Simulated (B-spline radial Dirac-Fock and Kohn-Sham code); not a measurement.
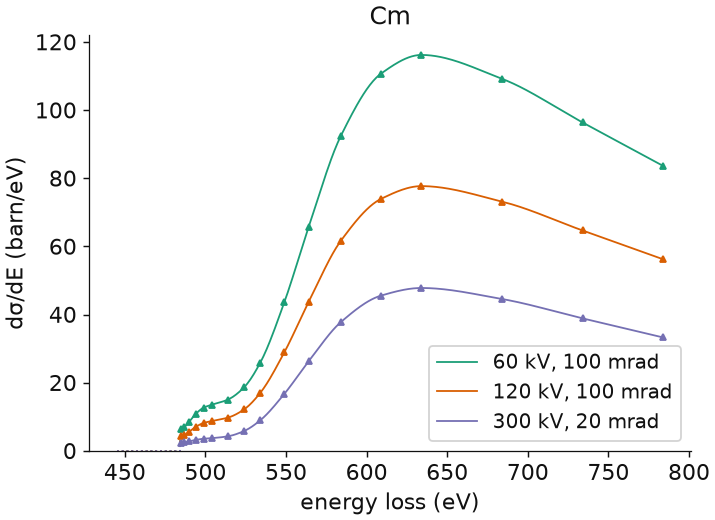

Energy-differential cross section of an inner-shell edge in electron energy loss, for the beam voltage and collection angle in the key. System: the curium atom, N6 (4f5/2) edge at 484.0 eV. The calculation used the first Born approximation on oscillator strengths in a Dirac–Hartree–Slater potential with a Latter tail, continuum alone (no white lines or fine structure) (a radial B-spline solver).

What partial cross section goes with a 100 eV window at 60 kV, 100 mrad?

3660 barn.
